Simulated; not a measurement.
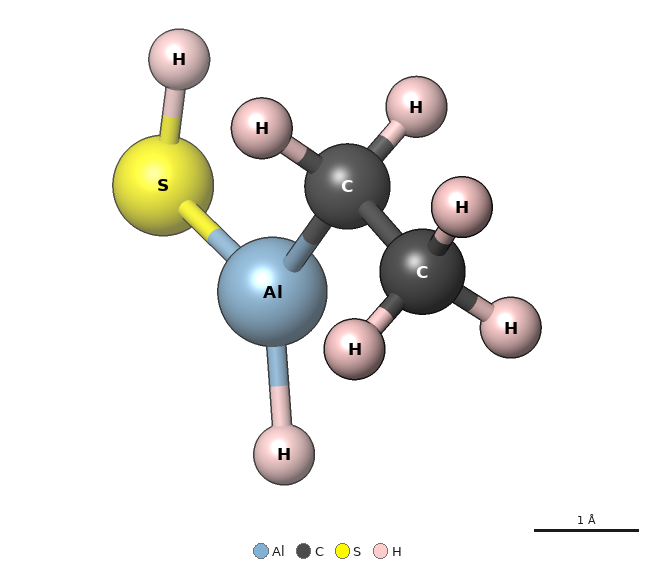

Atoms fade into the background with distance from the viewer. The geometry was computed by an optimisation with PBE0-D4/def2-TZVP. Masses are those of the most abundant isotopes; constants are for the rigid equilibrium geometry.

What kind of rotor is it, and what are its rotational constants in cm⁻¹?

An asymmetric top (Cs): A = 0.557, B = 0.0553, C = 0.0512 cm⁻¹. Ray's parameter κ is −0.98, close to the prolate limit.

Cost: the PBE0-D4/def2-TZVP run behind this (11 atoms in its input) took 3.8 min of wall time on 4 threads of Intel Xeon at 2.5 GHz. The host was shared, and the program was a development build.
